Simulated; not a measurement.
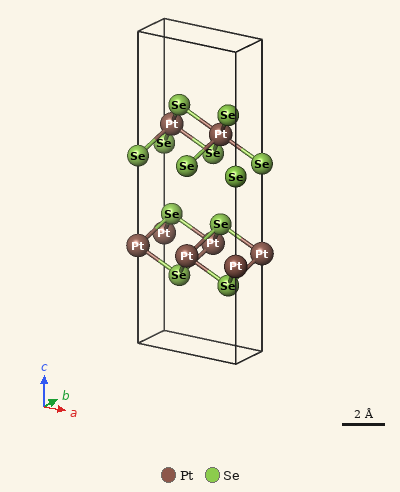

**Figure 1.** The input geometry (ball-and-stick view of the 2 × 1 repeat of the cell, with the vacuum cut short, seen slightly off an axis). An atom can appear more than once, as a periodic image. Near neighbours in the periodic cell (some may lie outside the picture): Pt has 6 Se at 2.51 to 2.52 Å; Se has 3 Pt at 2.51 to 2.52 Å.

**Geometry relaxation of PtSe2 (part 1 of 3)**

- system: PtSe2 (slab, 6 atoms in the cell)
- method: DFT PBE+D3(BJ), scalar-relativistic, plane waves, PAW, no spin polarisation

The input holds or restrains some coordinates. Forces given for the steps count only the free coordinates.

## Input
```yaml
crystal:
  lattice:
    - [3.7061793896, 0.0, 0.0]
    - [-1.8530896948, 3.2096455023, 0.0]
    - [0.0, 0.0, 22.8002038016]
  atoms:
    - { symbol: Pt, position: [0.0, 0.0, 0.2556263904] }
    - { symbol: Se, position: [0.3333333333, 0.6666666667, 0.3134454749] }
    - { symbol: Se, position: [0.6666666667, 0.3333333333, 0.1973666569] }
    - { symbol: Pt, position: [0.3333333333, 0.6666666667, 0.5082461487] }
    - { symbol: Se, position: [0.6666666667, 1.3333333333, 0.5665028891] }
    - { symbol: Se, position: [1.0, 1.0, 0.4504215621] }
basis:
  ecutwfc: 420
kpoints:
  mp_grid: { grid: [9, 9, 1] }
hamiltonian:
  xc: pbe
  dispersion: d3bj
scf:
  occupations: { method: gaussian, width: 0.05 }
output:
  forces: true
  eigenvalues: true
  write_density: true
  write_potential: true
  elf: true
  volumetric_format: npy
relax:
  adjacent_minimum: "off"
  f_tol: 0.003
  max_steps: 20
  constraints: [{ site: 2 }, { sites: [0, 1, 3, 4, 5], fix: xy }]
efield:
  axis: 3
  dipole_correction: true
  ramp_width: 0.04
```

Launched with:
```bash
dft run input.yaml --threads 1 --pin off --max-ram 3072MiB --backend cpu --events-out ev --progress --plain --runs-dir out
```

## What the program printed
```
Engine: dft, x86_64-unknown-linux-gnu
Pseudopotentials: kind: paw
Pseudopotential: Pt, paw, valence charge 18, recommended cutoff 420 eV (normal), Pt.paw
Pseudopotential: Se, paw, valence charge 16, recommended cutoff 420 eV (normal), Se.paw
Functional definition: PBE
  parameter kappa = 0.804
  parameter beta = 0.06672455060314922
  exchange = pbe_x(kappa = kappa, mu = beta*pi^2/3)
  correlation = pbe_c(beta = beta)
Crystal: 6 atoms, lattice volume = 271.220 Å³
Basis set: ecut = 420 eV, 5357 PW (Γ), exchange–correlation on 50×50×320 points (8 copies of the dense FFT grid, shifted against one another)
Bands: 60, of which v1, the nominal top of the filled ones, is band 50 counted from 1 (49 counted from 0)
Symmetry: 6 space group operations
k-points: 12 of 81 (time reversal used)
Non-local potential: Pt, projectors of the file, l = 0: 3, l = 1: 2, l = 2: 2, l = 3: 1
Non-local potential: Se, projectors of the file, l = 0: 2, l = 1: 2, l = 2: 3, l = 3: 1
PAW form: soft (Blöchl's): semilocal exchange-correlation on the pseudo side does not see the compensation charge
PAW one-centre angular grid: Pt, 590 points (default); XC on 64 Gauss nodes
PAW one-centre angular grid: Se, 590 points (default); XC on 64 Gauss nodes
Initial density: superposition of atomic densities (neutral atoms: chi_scale 0, normalization atom), corrected by the library's trained network
Initial wavefunctions: pseudopotential atomic-orbital guess
Functional: x = pbe(κ = 0.804, μ = 0.2195149727645171), c = pbe(β = 0.06672455060314922)
SCF iter   1: F=—  HF=-46926.823258 eV  |F-HF|=—  |Δ(HF+E_count)|=         —  Δρ=2.21e-3  dr2=4.67e-2  ethr=1.77e-3  p=0.000 e·Å  D=6.66e-7 V/Å  ΔV_dip=-0.00 eV  dr2_dipole=2.36e-9  V_vac-E_F(+/−)=4.79/4.79 eV  ⟨swp⟩=7.8  Hψ=2834  notcnv=0  defer=6
efield: sawtooth ramp at fractional position 0.8619 (placed from the atoms, in the widest stretch of the axis that holds none; the zero of the levels goes with the place), width 0.0400; the density the first Hamiltonian is built on has a dipole p = 0.000 e·Å; the dipole correction subtracts the counter field D = 6.66e-7 V/Å, which shifts the + side's vacuum level by -0.00 eV against the − side's; the planar-averaged density in the ramp window peaks in size at 2.1e-5 e/Å³
preconditioner: auto → Resta (q_TF=auto, 2.310 Å⁻¹)  ε∞=3.5  [insulator: Δε(μ)=0.834 eV  Ē_g=9.519 eV  σ=0.050 eV  W_gap=1.00  n_scr=70 (ndim 8)  ℏωp=15.0 eV  f_vac=0.512  D(μ)=0.00/eV (n_scr^D=0)  ε∞_Penn≈3.5  vacuum switching on, ρ_ref=6.6e-3 e/Å³]
SCF iter   2: F=—  HF=-46926.822613 eV  |F-HF|=—  |Δ(HF+E_count)|=   6.45e-4  Δρ=1.78e-3  dr2=4.99e-2  ethr=4.67e-5  p=0.000 e·Å  D=1.57e-5 V/Å  ΔV_dip=-0.00 eV  dr2_dipole=6.27e-8  V_vac-E_F(+/−)=4.92/4.92 eV  ⟨swp⟩=2.0  Hψ=1118  notcnv=0  defer=72
SCF iter   3: F=—  HF=-46926.818867 eV  |F-HF|=—  |Δ(HF+E_count)|=   3.75e-3  Δρ=6.37e-4  dr2=2.36e-3  ethr=4.67e-5  p=-0.000 e·Å  D=-6.54e-6 V/Å  ΔV_dip=0.00 eV  dr2_dipole=9.69e-9  V_vac-E_F(+/−)=4.84/4.84 eV  ⟨swp⟩=2.0  Hψ=784  notcnv=0  defer=72
SCF iter   4: F=—  HF=-46926.819156 eV  |F-HF|=—  |Δ(HF+E_count)|=   2.90e-4  Δρ=4.54e-4  dr2=8.98e-4  ethr=2.36e-6  p=0.000 e·Å  D=1.59e-5 V/Å  ΔV_dip=-0.00 eV  dr2_dipole=3.10e-8  V_vac-E_F(+/−)=4.84/4.84 eV  ⟨swp⟩=2.0  Hψ=875  notcnv=0  defer=72
SCF iter   5: F=—  HF=-46926.819098 eV  |F-HF|=—  |Δ(HF+E_count)|=   5.80e-5  Δρ=8.24e-5  dr2=2.09e-5  ethr=8.98e-7  p=-0.000 e·Å  D=-2.69e-6 V/Å  ΔV_dip=0.00 eV  dr2_dipole=1.25e-8  V_vac-E_F(+/−)=4.84/4.84 eV  ⟨swp⟩=2.0  Hψ=871  notcnv=0  defer=72
SCF iter   6: F=—  HF=-46926.819178 eV  |F-HF|=—  |Δ(HF+E_count)|=   7.95e-5  Δρ=3.77e-5  dr2=5.34e-6  ethr=2.09e-8  p=0.000 e·Å  D=3.24e-5 V/Å  ΔV_dip=-0.00 eV  dr2_dipole=1.99e-7  V_vac-E_F(+/−)=4.84/4.84 eV  ⟨swp⟩=2.2  Hψ=915  notcnv=0  defer=72
SCF iter   7: F=—  HF=-46926.819185 eV  |F-HF|=—  |Δ(HF+E_count)|=   6.98e-6  Δρ=1.82e-5  dr2=5.08e-6  ethr=5.34e-9  p=-0.000 e·Å  D=-1.09e-4 V/Å  ΔV_dip=0.00 eV  dr2_dipole=2.68e-6  V_vac-E_F(+/−)=4.85/4.84 eV  ⟨swp⟩=2.0  Hψ=912  notcnv=0  defer=72
SCF iter   8: F=—  HF=-46926.819185 eV  |F-HF|=—  |Δ(HF+E_count)|=   1.61e-7  Δρ=1.19e-5  dr2=1.31e-6  ethr=5.08e-9  p=0.000 e·Å  D=5.40e-5 V/Å  ΔV_dip=-0.00 eV  dr2_dipole=5.76e-7  V_vac-E_F(+/−)=4.84/4.85 eV  ⟨swp⟩=2.0  Hψ=750  notcnv=0  defer=72
iter 9 did not close the SCF: its close was put off until two iterations running show no level that it waits for move by more than its bar (scf_convergence_deferred on its scf_iter line)
SCF iter   9: F=-46926.819185 eV  HF=-46926.819185 eV  |F-HF|=3.01e-8  |Δ(HF+E_count)|=   2.78e-7  Δρ=3.80e-6  dr2=1.05e-7  ethr=2.25e-10  p=0.000 e·Å  D=1.63e-5 V/Å  ΔV_dip=-0.00 eV  dr2_dipole=4.05e-8  V_vac-E_F(+/−)=4.85/4.85 eV  ⟨swp⟩=17.4  Hψ=5632  notcnv=0
iter 10 did not close the SCF: its close was put off until two iterations running show no level that it waits for move by more than its bar (scf_convergence_deferred on its scf_iter line)
SCF iter  10: F=-46926.819185 eV  HF=-46926.819185 eV  |F-HF|=3.64e-9  |Δ(HF+E_count)|=   7.77e-8  Δρ=1.24e-6  dr2=7.42e-9  ethr=1.05e-10  p=0.000 e·Å  D=4.73e-6 V/Å  ΔV_dip=-0.00 eV  dr2_dipole=1.18e-9  V_vac-E_F(+/−)=4.85/4.85 eV  ⟨swp⟩=9.2  Hψ=4589  notcnv=0
SCF iter  11: F=-46926.819185 eV  HF=-46926.819185 eV  |F-HF|=1.90e-9  |Δ(HF+E_count)|=   8.91e-9  Δρ=7.05e-7  dr2=3.28e-9  ethr=7.42e-12  p=0.000 e·Å  D=2.76e-6 V/Å  ΔV_dip=-0.00 eV  dr2_dipole=7.01e-12  V_vac-E_F(+/−)=4.85/4.85 eV  ⟨swp⟩=7.3  Hψ=4128  notcnv=0
SCF 1 converged in 11 iterations: F = -46926.819185 eV  dr2 = 3.28e-9
  greatest PAW one-centre occupation: 1.000 electrons in one spin orbital (limit 2), on the Pt atom at site 0 (counted from 0), in its partial waves of l = 0
relax step   1: F+E_penalty+E_count = -46926.81918496 eV  Δ(F+E_penalty+E_count) = +0.000e0 eV  max|allowed force component| = 8.917e-2 eV/Å  Δτ_max = 0.0000 Å  (11 SCF iters, dr2 threshold 2.25e-7 eV, accepted)
Initial density: handed on by an earlier stage of this run
Initial wavefunctions: those handed on with the density
iter 1 solved again at ethr=1.81e-4 eV; its pass at ethr=3.10e-3 eV (dr2=1.81e-1 eV) is discarded
SCF iter   1: F=—  HF=-46926.830503 eV  |F-HF|=—  |Δ(HF+E_count)|=         —  Δρ=1.73e-2  dr2=1.80e-1  ethr=1.81e-4  p=-0.000 e·Å  D=-9.77e-6 V/Å  ΔV_dip=0.00 eV  dr2_dipole=3.62e-4  V_vac-E_F(+/−)=4.80/4.80 eV  ⟨swp⟩=1.8  Hψ=2569  notcnv=0  defer=70
efield: sawtooth ramp at fractional position 0.8619 (handed on by an earlier solve), width 0.0400; the density the first Hamiltonian is built on has a dipole p = -0.000 e·Å; the dipole correction subtracts the counter field D = -9.77e-6 V/Å, which shifts the + side's vacuum level by +0.00 eV against the − side's; the planar-averaged density in the ramp window peaks in size at 1.5e-5 e/Å³
preconditioner: auto → Resta (q_TF=auto, 2.310 Å⁻¹)  ε∞=3.5  [insulator: Δε(μ)=0.681 eV  Ē_g=9.522 eV  σ=0.050 eV  W_gap=1.00  n_scr=70 (ndim 8)  ℏωp=15.0 eV  f_vac=0.519  D(μ)=0.00/eV (n_scr^D=0)  ε∞_Penn≈3.5  vacuum switching on, ρ_ref=6.6e-3 e/Å³]
SCF iter   2: F=—  HF=-46926.823828 eV  |F-HF|=—  |Δ(HF+E_count)|=   6.67e-3  Δρ=8.80e-3  dr2=4.78e-2  ethr=1.80e-4  p=0.005 e·Å  D=3.03e-3 V/Å  ΔV_dip=-0.07 eV  dr2_dipole=1.38e-3  V_vac-E_F(+/−)=4.78/4.85 eV  ⟨swp⟩=2.0  Hψ=880  notcnv=0  defer=70
SCF iter   3: F=—  HF=-46926.837447 eV  |F-HF|=—  |Δ(HF+E_count)|=   1.36e-2  Δρ=3.27e-3  dr2=1.07e-1  ethr=4.78e-5  p=-0.018 e·Å  D=-1.19e-2 V/Å  ΔV_dip=0.27 eV  dr2_dipole=4.40e-2  V_vac-E_F(+/−)=4.92/4.65 eV  ⟨swp⟩=2.0  Hψ=1236  notcnv=0  defer=70  recentre
SCF iter   4: F=—  HF=-46926.826987 eV  |F-HF|=—  |Δ(HF+E_count)|=   1.05e-2  Δρ=8.96e-4  dr2=6.83e-3  ethr=4.78e-5  p=0.007 e·Å  D=4.68e-3 V/Å  ΔV_dip=-0.11 eV  dr2_dipole=3.59e-3  V_vac-E_F(+/−)=4.75/4.85 eV  ⟨swp⟩=2.0  Hψ=948  notcnv=0  defer=72
SCF iter   5: F=—  HF=-46926.826390 eV  |F-HF|=—  |Δ(HF+E_count)|=   5.97e-4  Δρ=3.88e-4  dr2=4.00e-4  ethr=6.83e-6  p=0.000 e·Å  D=3.26e-4 V/Å  ΔV_dip=-0.01 eV  dr2_dipole=2.95e-5  V_vac-E_F(+/−)=4.80/4.81 eV  ⟨swp⟩=1.8  Hψ=803  notcnv=0  defer=72
SCF iter   6: F=—  HF=-46926.826481 eV  |F-HF|=—  |Δ(HF+E_count)|=   9.10e-5  Δρ=1.20e-4  dr2=1.23e-4  ethr=4.00e-7  p=0.001 e·Å  D=4.73e-4 V/Å  ΔV_dip=-0.01 eV  dr2_dipole=2.65e-6  V_vac-E_F(+/−)=4.80/4.81 eV  ⟨swp⟩=2.0  Hψ=893  notcnv=0  defer=72
SCF iter   7: F=—  HF=-46926.826479 eV  |F-HF|=—  |Δ(HF+E_count)|=   1.40e-6  Δρ=7.36e-5  dr2=3.27e-5  ethr=1.23e-7  p=0.000 e·Å  D=3.19e-4 V/Å  ΔV_dip=-0.01 eV  dr2_dipole=7.99e-9  V_vac-E_F(+/−)=4.80/4.81 eV  ⟨swp⟩=2.0  Hψ=789  notcnv=0  defer=72
SCF iter   8: F=—  HF=-46926.826484 eV  |F-HF|=—  |Δ(HF+E_count)|=   4.58e-6  Δρ=3.80e-5  dr2=5.67e-6  ethr=3.27e-8  p=0.000 e·Å  D=2.29e-4 V/Å  ΔV_dip=-0.01 eV  dr2_dipole=8.70e-9  V_vac-E_F(+/−)=4.80/4.81 eV  ⟨swp⟩=2.0  Hψ=827  notcnv=0  defer=72
SCF iter   9: F=—  HF=-46926.826485 eV  |F-HF|=—  |Δ(HF+E_count)|=   9.80e-7  Δρ=1.14e-5  dr2=6.21e-7  ethr=5.67e-9  p=0.000 e·Å  D=1.76e-4 V/Å  ΔV_dip=-0.00 eV  dr2_dipole=4.03e-9  V_vac-E_F(+/−)=4.80/4.81 eV  ⟨swp⟩=2.0  Hψ=874  notcnv=0  defer=72
SCF iter  10: F=-46926.826486 eV  HF=-46926.826485 eV  |F-HF|=8.81e-8  |Δ(HF+E_count)|=   4.95e-7  Δρ=4.86e-6  dr2=7.10e-8  ethr=4.97e-10  p=0.000 e·Å  D=1.47e-4 V/Å  ΔV_dip=-0.00 eV  dr2_dipole=2.22e-9  V_vac-E_F(+/−)=4.80/4.81 eV  ⟨swp⟩=17.9  Hψ=5897  notcnv=0
SCF 2 converged in 10 iterations: F = -46926.826486 eV  dr2 = 7.10e-8
  greatest PAW one-centre occupation: 1.000 electrons in one spin orbital (limit 2), on the Pt atom at site 3 (counted from 0), in its partial waves of l = 0
relax step   2: F+E_penalty+E_count = -46926.82648557 eV  Δ(F+E_penalty+E_count) = -7.301e-3 eV  max|allowed force component| = 1.573e-1 eV/Å  Δτ_max = 0.1949 Å  (10 SCF iters, dr2 threshold 4.97e-7 eV, accepted)
SCF iter   1: F=—  HF=-46926.829099 eV  |F-HF|=—  |Δ(HF+E_count)|=         —  Δρ=1.62e-3  dr2=1.68e-3  ethr=1.85e-5  p=0.000 e·Å  D=1.46e-4 V/Å  ΔV_dip=-0.00 eV  dr2_dipole=8.38e-6  V_vac-E_F(+/−)=4.79/4.80 eV  ⟨swp⟩=2.1  Hψ=1233  notcnv=0  defer=72
efield: sawtooth ramp at fractional position 0.8619 (handed on by an earlier solve), width 0.0400; the density the first Hamiltonian is built on has a dipole p = 0.000 e·Å; the dipole correction subtracts the counter field D = 1.46e-4 V/Å, which shifts the + side's vacuum level by -0.00 eV against the − side's; the planar-averaged density in the ramp window peaks in size at 1.5e-5 e/Å³
preconditioner: auto → Resta (q_TF=auto, 2.310 Å⁻¹)  ε∞=3.5  [insulator: Δε(μ)=0.703 eV  Ē_g=9.555 eV  σ=0.050 eV  W_gap=1.00  n_scr=70 (ndim 8)  ℏωp=15.0 eV  f_vac=0.519  D(μ)=0.00/eV (n_scr^D=0)  ε∞_Penn≈3.5  vacuum switching on, ρ_ref=6.6e-3 e/Å³]
SCF iter   2: F=—  HF=-46926.828979 eV  |F-HF|=—  |Δ(HF+E_count)|=   1.19e-4  Δρ=8.54e-4  dr2=4.98e-4  ethr=1.68e-6  p=-0.000 e·Å  D=-3.09e-4 V/Å  ΔV_dip=0.01 eV  dr2_dipole=3.37e-5  V_vac-E_F(+/−)=4.80/4.79 eV  ⟨swp⟩=2.0  Hψ=1020  notcnv=0  defer=72
SCF iter   3: F=—  HF=-46926.829147 eV  |F-HF|=—  |Δ(HF+E_count)|=   1.68e-4  Δρ=3.08e-4  dr2=1.10e-3  ethr=4.98e-7  p=0.002 e·Å  D=1.58e-3 V/Å  ΔV_dip=-0.04 eV  dr2_dipole=5.58e-4  V_vac-E_F(+/−)=4.78/4.81 eV  ⟨swp⟩=2.0  Hψ=866  notcnv=0  defer=72
SCF iter   4: F=—  HF=-46926.829057 eV  |F-HF|=—  |Δ(HF+E_count)|=   9.06e-5  Δρ=1.27e-4  dr2=1.68e-4  ethr=4.98e-7  p=-0.001 e·Å  D=-5.04e-4 V/Å  ΔV_dip=0.01 eV  dr2_dipole=7.15e-5  V_vac-E_F(+/−)=4.80/4.79 eV  ⟨swp⟩=2.0  Hψ=801  notcnv=0  defer=72
SCF iter   5: F=—  HF=-46926.829037 eV  |F-HF|=—  |Δ(HF+E_count)|=   1.97e-5  Δρ=3.01e-5  dr2=2.60e-6  ethr=1.68e-7  p=0.000 e·Å  D=1.34e-5 V/Å  ΔV_dip=-0.00 eV  dr2_dipole=1.91e-7  V_vac-E_F(+/−)=4.80/4.80 eV  ⟨swp⟩=2.0  Hψ=719  notcnv=0  defer=72
SCF iter   6: F=—  HF=-46926.829037 eV  |F-HF|=—  |Δ(HF+E_count)|=   3.64e-7  Δρ=1.18e-5  dr2=1.88e-6  ethr=1.55e-9  p=0.000 e·Å  D=1.39e-5 V/Å  ΔV_dip=-0.00 eV  dr2_dipole=2.47e-8  V_vac-E_F(+/−)=4.80/4.80 eV  ⟨swp⟩=18.5  Hψ=6990  notcnv=0
SCF iter   7: F=-46926.829037 eV  HF=-46926.829037 eV  |F-HF|=3.88e-7  |Δ(HF+E_count)|=   3.26e-8  Δρ=7.26e-6  dr2=5.29e-7  ethr=1.55e-9  p=0.000 e·Å  D=1.72e-5 V/Å  ΔV_dip=-0.00 eV  dr2_dipole=9.80e-13  V_vac-E_F(+/−)=4.80/4.80 eV  ⟨swp⟩=11.3  Hψ=5383  notcnv=0
SCF 3 converged in 7 iterations: F = -46926.829037 eV  dr2 = 5.29e-7
  Residual-converged pass: ⟨swp⟩=1.0  Hψ=768  notcnv=0  max |occ|·‖R‖ = 6.9e-9 eV (tolerance 1.0e-8 eV)  dr2=5.29e-7  dr2_onsite=9.61e-9  max |Δocc| = 1.6e-34
relax step   3: F+E_penalty+E_count = -46926.82903704 eV  Δ(F+E_penalty+E_count) = -2.551e-3 eV  max|allowed force component| = 5.935e-3 eV/Å  Δτ_max = 0.0252 Å  (7 SCF iters, dr2 threshold 1.55e-6 eV, accepted)
iter 1 solved again at ethr=5.28e-10 eV; its pass at ethr=3.10e-3 eV (dr2=5.28e-7 eV) is discarded
SCF iter   1: F=—  HF=-46926.829040 eV  |F-HF|=—  |Δ(HF+E_count)|=         —  Δρ=7.25e-6  dr2=5.28e-7  ethr=5.28e-10  p=0.000 e·Å  D=1.72e-5 V/Å  ΔV_dip=-0.00 eV  dr2_dipole=1.66e-12  V_vac-E_F(+/−)=4.80/4.80 eV  ⟨swp⟩=1.0  Hψ=1752  notcnv=0
efield: sawtooth ramp at fractional position 0.8619 (handed on by an earlier solve), width 0.0400; the density the first Hamiltonian is built on has a dipole p = 0.000 e·Å; the dipole correction subtracts the counter field D = 1.72e-5 V/Å, which shifts the + side's vacuum level by -0.00 eV against the − side's; the planar-averaged density in the ramp window peaks in size at 1.4e-5 e/Å³
preconditioner: auto → Resta (q_TF=auto, 2.310 Å⁻¹)  ε∞=3.5  [insulator: Δε(μ)=0.700 eV  Ē_g=9.553 eV  σ=0.050 eV  W_gap=1.00  n_scr=70 (ndim 8)  ℏωp=15.0 eV  f_vac=0.519  D(μ)=0.00/eV (n_scr^D=0)  ε∞_Penn≈3.5  vacuum switching on, ρ_ref=6.6e-3 e/Å³]
SCF iter   2: F=—  HF=-46926.829037 eV  |F-HF|=—  |Δ(HF+E_count)|=   2.95e-6  Δρ=6.15e-6  dr2=6.90e-7  ethr=5.28e-10  p=0.000 e·Å  D=1.64e-5 V/Å  ΔV_dip=-0.00 eV  dr2_dipole=6.09e-9  V_vac-E_F(+/−)=4.80/4.80 eV  ⟨swp⟩=2.0  Hψ=801  notcnv=0
SCF iter   3: F=—  HF=-46926.829037 eV  |F-HF|=—  |Δ(HF+E_count)|=   3.99e-8  Δρ=2.87e-6  dr2=3.26e-8  ethr=5.28e-10  p=0.000 e·Å  D=9.20e-6 V/Å  ΔV_dip=-0.00 eV  dr2_dipole=5.20e-11  V_vac-E_F(+/−)=4.80/4.80 eV  ⟨swp⟩=2.0  Hψ=738  notcnv=0
SCF iter   4: F=—  HF=-46926.829037 eV  |F-HF|=—  |Δ(HF+E_count)|=   2.92e-8  Δρ=1.13e-6  dr2=3.16e-8  ethr=9.00e-12  p=0.000 e·Å  D=1.22e-5 V/Å  ΔV_dip=-0.00 eV  dr2_dipole=1.93e-8  V_vac-E_F(+/−)=4.80/4.80 eV  ⟨swp⟩=11.2  Hψ=4667  notcnv=0
iter 5 did not close the SCF: its close was put off until two iterations running show no level that it waits for move by more than its bar (scf_convergence_deferred on its scf_iter line)
SCF iter   5: F=-46926.829037 eV  HF=-46926.829037 eV  |F-HF|=5.30e-9  |Δ(HF+E_count)|=   1.87e-9  Δρ=5.31e-7  dr2=3.91e-9  ethr=9.00e-12  p=-0.000 e·Å  D=-5.75e-7 V/Å  ΔV_dip=0.00 eV  dr2_dipole=1.87e-9  V_vac-E_F(+/−)=4.80/4.80 eV  ⟨swp⟩=7.0  Hψ=3902  notcnv=0
SCF iter   6: F=-46926.829037 eV  HF=-46926.829037 eV  |F-HF|=1.24e-10  |Δ(HF+E_count)|=  2.62e-10  Δρ=1.57e-7  dr2=1.53e-10  ethr=3.91e-12  p=0.000 e·Å  D=1.13e-6 V/Å  ΔV_dip=-0.00 eV  dr2_dipole=6.14e-11  V_vac-E_F(+/−)=4.80/4.80 eV  ⟨swp⟩=6.1  Hψ=3683  notcnv=0
SCF 4 converged in 6 iterations: F = -46926.829037 eV  dr2 = 1.53e-10
relax step   4: F+E_penalty+E_count = -46926.82903747 eV  Δ(F+E_penalty+E_count) = -4.248e-7 eV  max|allowed force component| = 5.900e-3 eV/Å  Δτ_max = 0.0000 Å  (6 SCF iters, accepted)
```

Cost: the PBE+D3(BJ) relaxation behind this (6 atoms in its input) took 85 s of wall time on one thread of AMD EPYC 7R43 (Zen 3), with a peak memory of 0.58 GiB. The host was shared with other jobs. The program was a development build.
